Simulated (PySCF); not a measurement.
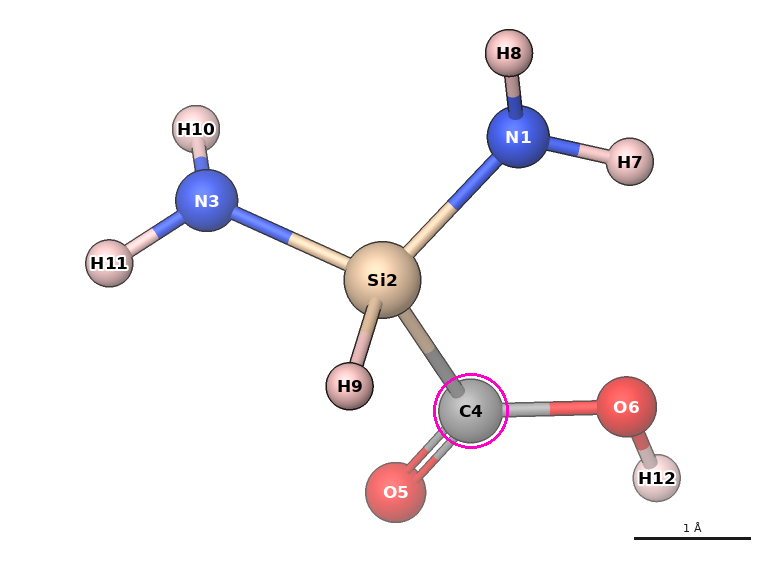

Orthographic view. Atoms fade into the background with distance from the viewer. Computed geometry: PBE0-D3(BJ)/def2-SVP optimisation. No frequency run is at hand to confirm it as a minimum.

**Name the neighbours of the circled atom.**

The circled atom is C4; it is bonded to Si2, O5, O6.

**Of C4 and O5, which is nearer the viewer?**

C4; the bond to O5 points away from the viewer, so it looks shorter than its 1.21 Å.

**What is the shortest path along bonds from the circled atom to H7?**

C4–Si2–N1–H7, 3 bonds; through space the two are 2.88 Å apart.

**Which two atoms are farthest apart in space?**

H11 and H12, 5.42 Å.

Time and hardware: the PBE0-D3(BJ)/def2-SVP geometry optimisation behind this (12 atoms in its input) needed 69 s (wall time) on one thread of Arm Neoverse V2, with a peak memory of 0.5 GiB. The host was shared with other jobs.
